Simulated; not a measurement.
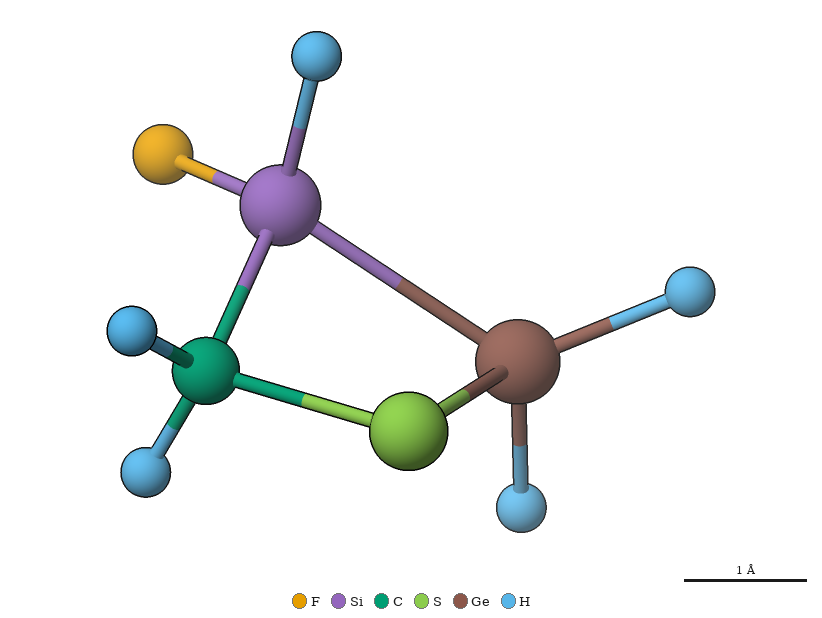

Starting geometry of the run.

Input file:

```yaml
crystal:
  periodic: [false, false, false]
  atoms:
    - {symbol: F, position_ang: [-2.490891, -0.170893, -0.139072]}
    - {symbol: Si, position_ang: [-1.004236, 0.032128, 0.422613]}
    - {symbol: C, position_ang: [0.186475, -1.392507, 0.179456]}
    - {symbol: S, position_ang: [1.713496, -0.372973, 0.299345]}
    - {symbol: Ge, position_ang: [0.615300, 1.384336, -0.616546]}
    - {symbol: H, position_ang: [-1.109795, 0.374705, 1.861004]}
    - {symbol: H, position_ang: [0.189204, -2.143665, 0.970484]}
    - {symbol: H, position_ang: [0.127273, -1.888495, -0.789734]}
    - {symbol: H, position_ang: [1.093740, 2.722765, -0.035990]}
    - {symbol: H, position_ang: [0.762634, 1.403301, -2.148761]}
basis:
  gaussian: {orbitals: def2-SVP}
hamiltonian: {xc: {name: r2SCAN}, dispersion: d3bj}
md: {timestep: 0.5 fs, n_steps: 20, ensemble: nve, temperature: 700, initial_velocities: maxwell_boltzmann, seed: 17}
```

It was started with:

```sh
dft run in.yaml --threads 4 --pin off --events-out ev --progress --plain --max-ram 10444MiB
```

Result (its end):

```
mean field -79048.88414118 eV, -2904.9929109302 hartree, gradient 1.7e-5 eV, S^2 0.000000; 1 other end points of the search recorded, 0 dependent functions left out
the calculation of the forces begins
reference -79048.88415125 eV, -2904.9929113004 hartree; 41, 41 occupied and 80, 80 virtual orbitals, 1348 factors
md step    20: t =    10.00 fs  T =   291.5 K  F+E_penalty+E_count = -79048.96382446 eV  E_kin = 0.301419 eV  conserved = -79048.66240544 eV  (30 SCF iters)
Total energy: -79048.96383454 eV, -2904.9958396071 hartree
Atom 0 at    -2.493723    -0.214604    -0.113607 Å, force    -0.143891     0.011244    -0.238442 eV/Å
Atom 1 at    -0.963451     0.057636     0.375278 Å, force    -0.792972     0.033863     0.129816 eV/Å
Atom 2 at     0.215878    -1.400304     0.193111 Å, force    -1.941359    -0.160260     0.846934 eV/Å
Atom 3 at     1.698651    -0.416410     0.288186 Å, force     1.003330     0.396935     0.278876 eV/Å
Atom 4 at     0.604837     1.405546    -0.606355 Å, force     0.729988    -0.489068    -1.658760 eV/Å
Atom 5 at    -1.160774     0.612120     1.766036 Å, force     0.311582    -0.448593    -0.148372 eV/Å
Atom 6 at    -0.069311    -1.885862     1.149284 Å, force     0.766090    -0.548904    -0.061796 eV/Å
Atom 7 at     0.085732    -2.125081    -0.627674 Å, force     0.172168     0.234827    -0.079170 eV/Å
Atom 8 at     1.073290     2.685915     0.042781 Å, force     0.184325     0.458150    -0.032948 eV/Å
Atom 9 at     0.926868     1.240813    -2.176643 Å, force    -0.289262     0.511805     0.963862 eV/Å
Dipole moment:    -0.052064     0.116433    -0.026005 e Å
```

The run converged.

Time and hardware: the calculation behind this (10 atoms in its input) took 37 s of wall time on 4 threads of Intel Xeon Platinum 8488C. The host was shared with other jobs. The program was a development build.
